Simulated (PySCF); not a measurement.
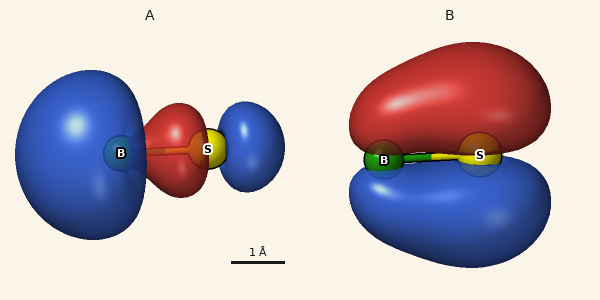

BS (charge −1). Two frontier orbitals, each drawn at the value that holds 80 % of its norm (red and blue are the two phases), in no order; of a degenerate pair one member is drawn.

Computed with PBE0/aug-cc-pVDZ(-PP), non-relativistic Hamiltonian with scalar-relativistic core potentials where named, at a bond length of 1.698 Å (PySCF 2.14.0).

### Name the orbitals and rank them from lowest to highest energy.

Orbital B: π, occupied, −2.26 eV; mainly on S (85 %).
Orbital A: σ, occupied, −0.49 eV; mainly on B (90 %).
